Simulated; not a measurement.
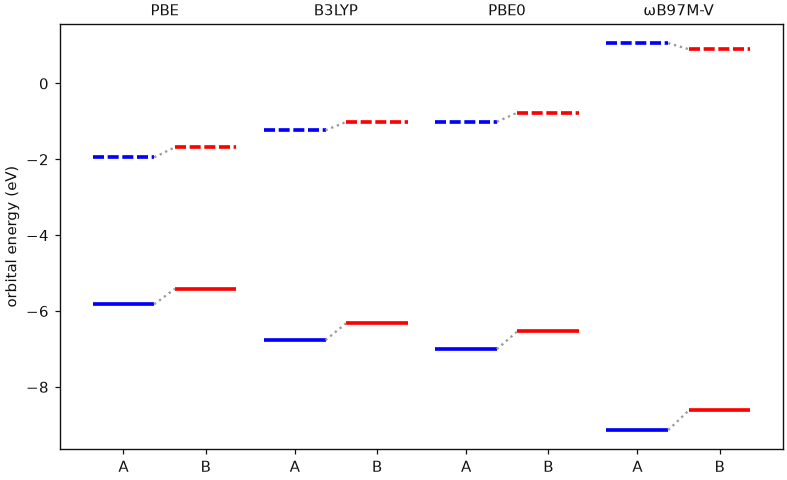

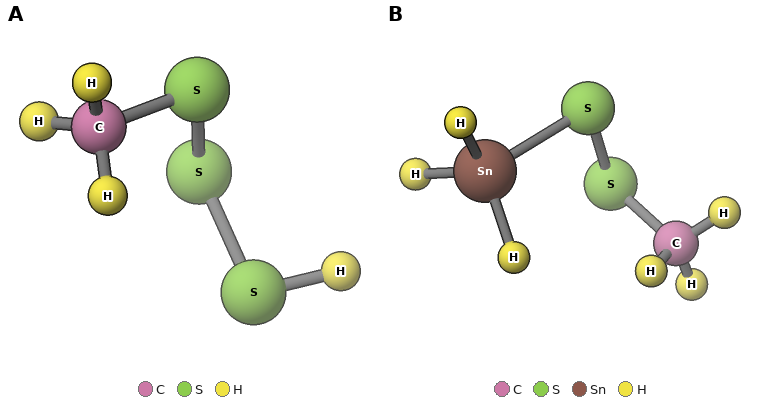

One change: A, CH₄S₃ (SMILES CSSS), becomes B, CH₆S₂Sn (SMILES CS[S][SnH3]). SH on S is replaced by SnH₃. HOMO (solid) and LUMO (dashed) computed in def2-TZVPP at PBE0-D4/def2-TZVP geometries, both minima by their frequencies, gas phase. Empty levels above zero depend strongly on the basis.

### What does the change do to HOMO and LUMO?

PBE: the HOMO rises by 0.41 eV, the LUMO rises by 0.26 eV, and the separation goes from 3.88 to 3.73 eV. B3LYP: the HOMO rises by 0.45 eV, the LUMO rises by 0.22 eV, and the separation goes from 5.53 to 5.31 eV. PBE0: the HOMO rises by 0.47 eV, the LUMO rises by 0.24 eV, and the separation goes from 5.99 to 5.77 eV. ωB97M-V: the HOMO rises by 0.52 eV, the LUMO falls by 0.16 eV, and the separation goes from 10.20 to 9.52 eV.

### Do the functionals agree on the effect?

Not on every direction; the HOMO shift lies between 0.41 and 0.52 eV and the LUMO shift between −0.16 and 0.26 eV, while the separations themselves differ by up to 6.3 eV between functionals.

Caveats: core potentials past krypton; spin-orbit coupling is left out, and with Sn it can shift these values; one conformer of each flexible molecule.
